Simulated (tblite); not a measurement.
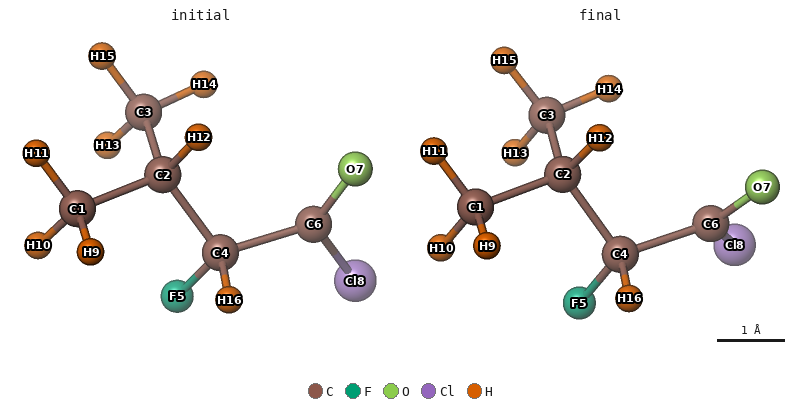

The structure of C5H8ClFO before (left) and after (right) a relaxation, at one scale.

The picture is a ball-and-stick view, seen from a free direction.

Theory: GFN2-xTB geometry optimisation, gas phase (tblite). 

What changed between the two?

The largest move after the best rigid fit is that of Cl8, 0.68 Å. By element the largest moves are Cl 0.68 Å, O 0.31 Å, H 0.17 Å, F 0.15 Å, C 0.09 Å. Some distances before and after: C6–O7 1.230 → 1.188 Å, C1–H11 1.105 → 1.087 Å, C4–F5 1.352 → 1.369 Å, C4–C6 1.523 → 1.512 Å. Bond angles that change, for instance: O7–C6–Cl8 124.1° → 121.2°, C6–C4–H16 105.3° → 107.9°, C4–C2–H12 109.0° → 106.6°. Groups turn about C4–C6 by about 25°. After 63 geometry steps the energy has fallen by 0.153 eV.
